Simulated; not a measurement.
# CuH6Pt: a trial structure relaxed

Where does CuH6Pt go from the start given, KAsF6 type (R-3m, No. 166)?

Program: an electronic-structure code. Level of theory: DFT PBE, scalar-relativistic, plane waves, PAW. These are calculated values, not measurements.

### 1 The starting structure

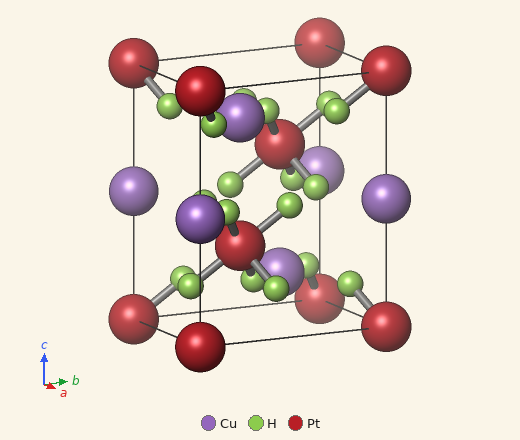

Start, viewed slightly off an axis; copper purple, hydrogen green, platinum red. Atoms on the faces are drawn again on the opposite ones. The cell drawn here is the conventional one.

Structure file:

```
Cu H Pt
1.0
     2.97307    1.71650    1.95051
    -2.97307    1.71650    1.95051
     0.00000   -3.43301    1.95051
Cu H Pt
1 6 1
Direct
  0.50000 0.50000 0.50000
  0.26500 0.26500 0.92600
  0.92600 0.26500 0.26500
  0.26500 0.92600 0.26500
  0.07400 0.73500 0.73500
  0.73500 0.73500 0.07400
  0.73500 0.07400 0.73500
  0.00000 0.00000 0.00000
```

### 2 A first look at the start

Contents of input.yaml:

```yaml
crystal:
  lattice:
    - [2.9730710874, 1.7165033927, 1.9505075706]
    - [-2.9730710874, 1.7165033927, 1.9505075706]
    - [0.0, -3.4330067853, 1.9505075706]
  atoms:
    - { symbol: Cu, position: [0.5, 0.5, 0.5] }
    - { symbol: H, position: [0.265, 0.265, 0.926] }
    - { symbol: H, position: [0.926, 0.265, 0.265] }
    - { symbol: H, position: [0.265, 0.926, 0.265] }
    - { symbol: H, position: [0.074, 0.735, 0.735] }
    - { symbol: H, position: [0.735, 0.735, 0.074] }
    - { symbol: H, position: [0.735, 0.074, 0.735] }
    - { symbol: Pt, position: [0.0, 0.0, 0.0] }
basis:
  ecutwfc: 420
kpoints:
  mp_grid: { grid: [6, 6, 6] }
hamiltonian:
  xc: pbe
scf:
  occupations: { method: gaussian, width: 0.1 }
  lower_state_search: "off"
output:
  forces: true
  stress: true
  eigenvalues: true
```

Launch:

```
> dft run input.yaml --threads 1 --pin off --max-ram 2560MiB --backend cpu --events-out ev --progress --plain --runs-dir out
```

Log:

```text
Warning: RAYON_NUM_THREADS=1 ignored (pool sized by the plan → 1); use --threads N
Engine: dft, aarch64-unknown-linux-gnu
Pseudopotentials: kind: paw
Pseudopotential: Cu, paw, valence charge 19, recommended cutoff 420 eV (normal), Cu.paw
Pseudopotential: H, paw, valence charge 1, recommended cutoff 420 eV (normal), H.paw
Pseudopotential: Pt, paw, valence charge 18, recommended cutoff 420 eV (normal), Pt.paw
Functional definition: PBE
  parameter kappa = 0.804
  parameter beta = 0.06672455060314922
  exchange = pbe_x(kappa = kappa, mu = beta*pi^2/3)
  correlation = pbe_c(beta = beta)
Crystal: 8 atoms, lattice volume = 59.724 Å³
Basis set: ecut = 420 eV, 1165 PW (Γ), exchange–correlation on 54×54×54 points (8 copies of the dense FFT grid, shifted against one another)
Bands: 30, of which v1, the nominal top of the filled ones, is band 22 counted from 1 (21 counted from 0)
Symmetry: 12 space group operations
Space group: R-3m (ITA 166), of the structure as read, at distance tolerance 3.9e-5 Å
k-points: 32 of 216
Non-local potential: Cu, projectors of the file, l = 0: 3, l = 1: 2, l = 2: 3, l = 3: 1
Non-local potential: H, projectors of the file, l = 0: 2, l = 1: 1
Non-local potential: Pt, projectors of the file, l = 0: 3, l = 1: 2, l = 2: 2, l = 3: 1
PAW form: soft (Blöchl's): semilocal exchange-correlation on the pseudo side does not see the compensation charge
PAW one-centre angular grid: Cu, 590 points (default); XC on 64 Gauss nodes
PAW one-centre angular grid: H, 110 points (default); XC on 64 Gauss nodes
PAW one-centre angular grid: Pt, 590 points (default); XC on 64 Gauss nodes
Initial density: superposition of atomic densities (neutral atoms: chi_scale 0, normalization atom), corrected by the library's trained network
Initial wavefunctions: pseudopotential atomic-orbital guess
Functional: x = pbe(κ = 0.804, μ = 0.2195149727645171), c = pbe(β = 0.06672455060314922)
SCF iter   1: F=—  HF=-19237.829449 eV  |F-HF|=—  |Δ(HF+E_count)|=         —  Δρ=1.18e-2  dr2=1.02e-1  ethr=1.77e-3  ⟨swp⟩=5.9  Hψ=4325  notcnv=0  defer=7
preconditioner: auto → Kerker (q_TF=auto, 2.583 Å⁻¹)  [metal: Δε(μ)=0.043 eV  Ē_g=11.546 eV  σ=0.100 eV  W_gap=0.24  n_scr=18 (ndim 8)  ℏωp=25.0 eV  f_vac=0.000  D(μ)=3.32/eV (n_scr^D=24)]
SCF iter   2: F=—  HF=-19237.818696 eV  |F-HF|=—  |Δ(HF+E_count)|=   1.08e-2  Δρ=5.38e-3  dr2=3.30e-2  ethr=2.38e-4  ⟨swp⟩=1.1  Hψ=1223  notcnv=0  defer=14
SCF iter   3: F=—  HF=-19237.812915 eV  |F-HF|=—  |Δ(HF+E_count)|=   5.78e-3  Δρ=3.18e-3  dr2=8.90e-3  ethr=7.67e-5  ⟨swp⟩=1.9  Hψ=1305  notcnv=0  defer=14
SCF iter   4: F=—  HF=-19237.811677 eV  |F-HF|=—  |Δ(HF+E_count)|=   1.24e-3  Δρ=7.25e-4  dr2=3.20e-4  ethr=2.07e-5  ⟨swp⟩=1.6  Hψ=923  notcnv=0  defer=14
SCF iter   5: F=—  HF=-19237.811734 eV  |F-HF|=—  |Δ(HF+E_count)|=   5.70e-5  Δρ=2.43e-4  dr2=3.32e-5  ethr=7.43e-7  ⟨swp⟩=2.4  Hψ=1316  notcnv=0  defer=14
SCF iter   6: F=—  HF=-19237.811730 eV  |F-HF|=—  |Δ(HF+E_count)|=   4.65e-6  Δρ=7.60e-5  dr2=3.34e-6  ethr=7.71e-8  ⟨swp⟩=2.3  Hψ=1228  notcnv=0  defer=14
SCF iter   7: F=—  HF=-19237.811732 eV  |F-HF|=—  |Δ(HF+E_count)|=   1.86e-6  Δρ=2.58e-5  dr2=4.18e-7  ethr=7.76e-9  ⟨swp⟩=2.0  Hψ=1510  notcnv=0  defer=14
SCF iter   8: F=-19237.811732 eV  HF=-19237.811732 eV  |F-HF|=1.66e-8  |Δ(HF+E_count)|=   2.61e-7  Δρ=6.21e-6  dr2=1.46e-8  ethr=2.33e-10  ⟨swp⟩=8.9  Hψ=4295  notcnv=0
SCF 1 converged in 8 iterations: F = -19237.811732 eV  dr2 = 1.46e-8
SCF converged after 8 iterations
Free energy (F): -19237.811732 eV
Harris-Foulkes:  -19237.811732 eV  (|F-HF|=1.66e-8)
Internal energy: -19237.796024 eV  (E = F + TS)
E sigma→0 (E₀):  -19237.803878 eV
Entropy (-TS):   -0.015708 eV (-1.963 meV/atom)
Fermi energy:    8.052334 eV
--- Per-component energies (eV) ---
  E_band       = -900.592759
  E_kinetic    = 1032.677804
  E_local      = -7862.175288  (includes V_loc(G=0)·N_el)
  E_nonlocal   = 611.776318
  E_hartree    = 3289.381906
  E_xc         = -406.751442
  E_vxc        = -489.991543  (∫ρ·V_xc dr)
  E_paw        = -11134.640012  (= ΣΔE_a)
  E_vpaw       = -771.641190  (= ΣTr[D̂ρ^β])
  E_aug_tail   = -0.006893  (compensation charges beyond the density's cutoff)
  E_ewald      = -4768.058417
  E_smearing   = -0.015708  (= −TS)
  E_closure    = 0.000000  (closes the sum)
  Σ components = -19237.811732   (vs F -19237.811732, Δ=0.00e0)
--- Forces (eV/Å), atoms counted from 1 ---
  atom   1  Cu    -0.00000000     0.00000000     0.00000000
  atom   2  H      0.00000000     3.78445582     2.72094550
  atom   3  H     -3.27743488    -1.89222791     2.72094550
  atom   4  H      3.27743488    -1.89222791     2.72094550
  atom   5  H      3.27743488     1.89222791    -2.72094550
  atom   6  H     -0.00000000    -3.78445582    -2.72094550
  atom   7  H     -3.27743488     1.89222791    -2.72094550
  atom   8  Pt     0.00000000     0.00000000    -0.00000000
  max |Σ_I F_I| component: 1.55e-15 eV/Å
--- Stress (GPa, compression-positive) ---
       34.780979       0.000000       0.000000
        0.000000      34.780979      -0.000000
        0.000000      -0.000000      29.070919
  P = ⅓ Tr σ = 32.8776 GPa (328.776 kbar)
--- Band table (eV; the first three rows and the last of 32) ---
  k-point 0: bands = ["-103.5174", "-90.4996", "-60.9337", "-60.9337", "-60.9084", "-45.0335", "-44.7878", "-44.7878", "-1.7399", "0.7041", "0.7041", "4.5523", "4.6204", "4.6204", "6.2848", "6.2848", "6.4770", "6.4770", "6.4975", "6.7214", "6.9786", "6.9786", "11.3270", "14.8477", "14.8477", "16.0747", "16.0747", "19.1959", "19.7611", "21.0465"]
  k-point 1: bands = ["-103.5174", "-90.4996", "-60.9337", "-60.9337", "-60.9084", "-45.0337", "-44.7883", "-44.7878", "-1.4793", "0.6970", "0.7087", "4.4691", "4.5879", "4.5893", "5.6885", "5.9726", "6.1098", "6.4305", "6.4482", "6.5131", "7.4523", "7.4650", "12.0632", "14.4805", "14.5717", "16.5486", "16.8854", "18.7758", "19.3956", "20.9825"]
  k-point 2: bands = ["-103.5174", "-90.4996", "-60.9337", "-60.9337", "-60.9084", "-45.0340", "-44.7892", "-44.7877", "-0.7999", "0.6787", "0.7685", "3.2363", "4.5908", "4.6596", "5.3399", "5.6121", "5.7051", "6.3431", "6.3840", "6.4749", "8.0945", "8.0991", "12.9008", "13.8824", "14.3877", "17.2714", "17.9196", "18.8933", "19.0655", "20.1838"]
  k-point 31: bands = ["-103.5174", "-90.4995", "-60.9338", "-60.9338", "-60.9085", "-45.0351", "-44.7903", "-44.7903", "0.0037", "0.0037", "1.7679", "4.5871", "4.7264", "4.9541", "4.9541", "5.5014", "5.5014", "6.4337", "6.4337", "7.6168", "7.6168", "7.7357", "8.9260", "10.7506", "10.7506", "14.3096", "18.7799", "18.7799", "24.1066", "24.5275"]
```

Run time: 2.9 s. Hardware: 1 thread of Arm Neoverse V2, shared host; peak memory 0.35 GiB.

The probe gives pressure 32.9 GPa, largest force 4.66 eV/Å, gap on this mesh none (metal). With stress or forces this large, a rough relaxation on a coarse mesh goes ahead of the careful one.

(Part 1 of 4 ends here.)
